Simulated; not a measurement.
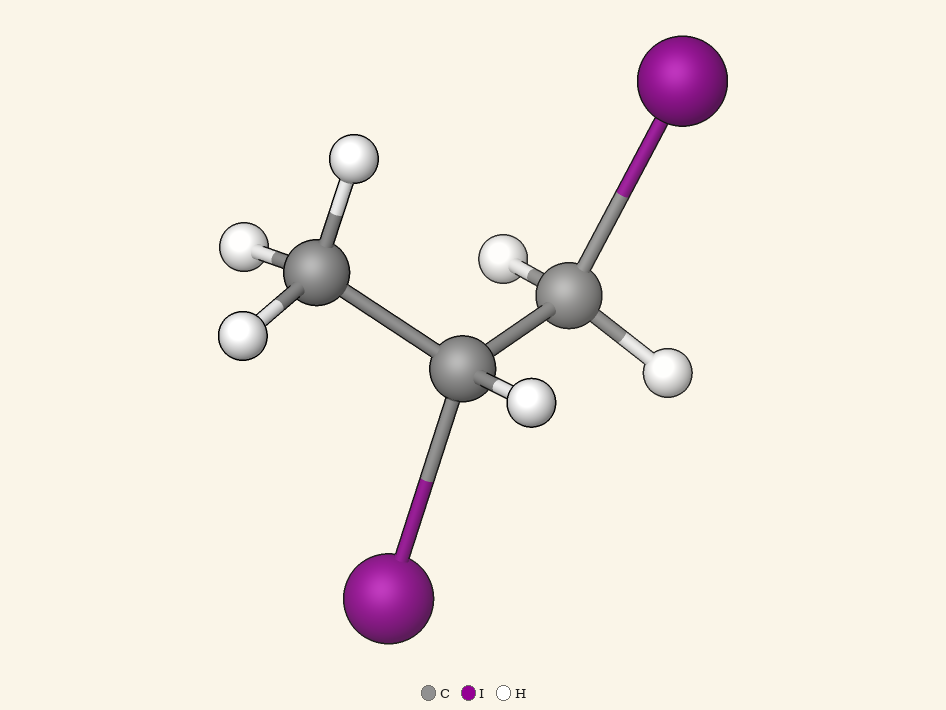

Starting geometry of the run.

Input:

```yaml
crystal:
  periodic: [false, false, false]
  atoms:
    - {symbol: C, position_ang: [-1.111417, -0.570691, 0.421986]}
    - {symbol: C, position_ang: [0.316771, -0.088736, 0.468519]}
    - {symbol: I, position_ang: [1.644244, -1.792455, 0.753696]}
    - {symbol: C, position_ang: [0.806653, 0.603249, -0.770770]}
    - {symbol: I, position_ang: [-0.207970, 2.488792, -1.063106]}
    - {symbol: H, position_ang: [-1.779849, 0.288732, 0.315745]}
    - {symbol: H, position_ang: [-1.273307, -1.238252, -0.426699]}
    - {symbol: H, position_ang: [-1.377080, -1.102519, 1.334963]}
    - {symbol: H, position_ang: [0.509850, 0.517252, 1.352444]}
    - {symbol: H, position_ang: [1.857765, 0.869034, -0.714305]}
    - {symbol: H, position_ang: [0.614347, 0.025594, -1.672480]}
basis:
  gaussian: {orbitals: def2-SVP}
hamiltonian: {xc: {name: r2SCAN}}
md: {timestep: 2 fs, n_steps: 30, ensemble: nve, temperature: 700, initial_velocities: maxwell_boltzmann, seed: 108}
```

It was started with:

```sh
dft run in.yaml --threads 2 --pin off --events-out ev --progress --plain --max-ram 32768MiB --backend cpu
```

What the program printed (its end):

```
mean field -19412.40632372 eV, -713.3927741952 hartree, gradient 2.0e-5 eV, S^2 0.000000; 1 other end points of the search recorded, 0 dependent functions left out
the calculation of the forces begins
reference -19412.40633312 eV, -713.3927745407 hartree; 37, 37 occupied and 87, 87 virtual orbitals, 1454 factors
md step    30: t =    60.00 fs  T =   454.0 K  F+E_penalty+E_count = -19412.40632372 eV  E_kin = 0.528165 eV  conserved = -19411.87815869 eV  (30 SCF iters)
Total energy: -19412.40633312 eV, -713.3927745407 hartree
Atom 0 at    -1.163417    -0.445315     0.420991 Å, force     0.642272    -1.325247    -0.666585 eV/Å
Atom 1 at     0.316817    -0.119061     0.529680 Å, force     0.380821     0.375521    -1.348193 eV/Å
Atom 2 at     1.653218    -1.810733     0.751099 Å, force     0.196301    -0.679779     0.015796 eV/Å
Atom 3 at     0.928494     0.663347    -0.692245 Å, force    -0.355872    -0.331341     0.272465 eV/Å
Atom 4 at    -0.225395     2.485943    -1.075564 Å, force     0.025091     0.382196    -0.004509 eV/Å
Atom 5 at    -1.596199     0.513570     0.522092 Å, force    -1.216548     1.330518     0.183288 eV/Å
Atom 6 at    -1.483741    -0.860908    -0.562279 Å, force     0.456473     0.212103     0.241648 eV/Å
Atom 7 at    -1.582871    -1.124531     1.173734 Å, force     0.346531     0.080919     0.324936 eV/Å
Atom 8 at     0.551666     0.421285     1.463281 Å, force    -0.216607     0.136476    -0.255220 eV/Å
Atom 9 at     1.941019     1.001329    -0.430961 Å, force    -0.051664     0.065258    -0.083927 eV/Å
Atom 10 at     0.953010     0.220214    -1.733493 Å, force    -0.206798    -0.246623     1.320301 eV/Å
Dipole moment:    -0.099193    -0.054842     0.056940 e Å
```

The run converged.

The run behind this (11 atoms in its input) took 2.2 min of wall time on 2 threads of AMD EPYC 7R13. The host was shared with other jobs. The program was a development build.
